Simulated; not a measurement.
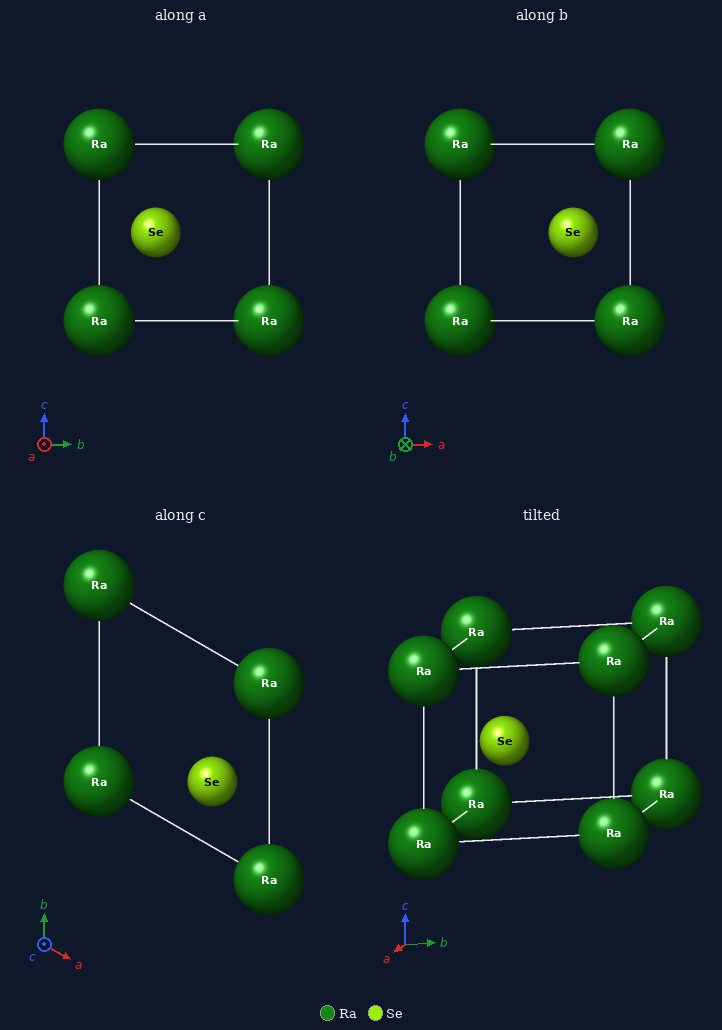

We look at a spheres-only model of the crystal along the a axis, along the b axis, along the c axis and slightly off an axis. The frame is the conventional unit cell; atoms at its boundary are shown with their periodic copies.

Lattice parameters: a = 4.745 Å, b = 4.745 Å, c = 4.269 Å, α = 90.00°, β = 90.00°, γ = 120.00°.

Q: Put the structure into a table of Wyckoff sites.

A: Space group P-6m2 (No. 187).
```csv
atom,site,x,y,z
Ra,1a,0.0000,0.0000,0.0000
Se,1f,0.6667,0.3333,0.5000
```

The model was built from a structure type filled with these elements by a generator (whether the compound takes this form wasn't checked). It was relaxed at fixed volume with DFT PBEsol, scalar-relativistic, plane waves, PAW.

Time and hardware: the PBEsol fixed-volume relaxation behind this (2 atoms in its input) needed 3.4 s of wall time on 4 threads of Arm Neoverse V1, with a peak memory of 0.53 GiB. The host was shared with other jobs. The program was a development build.
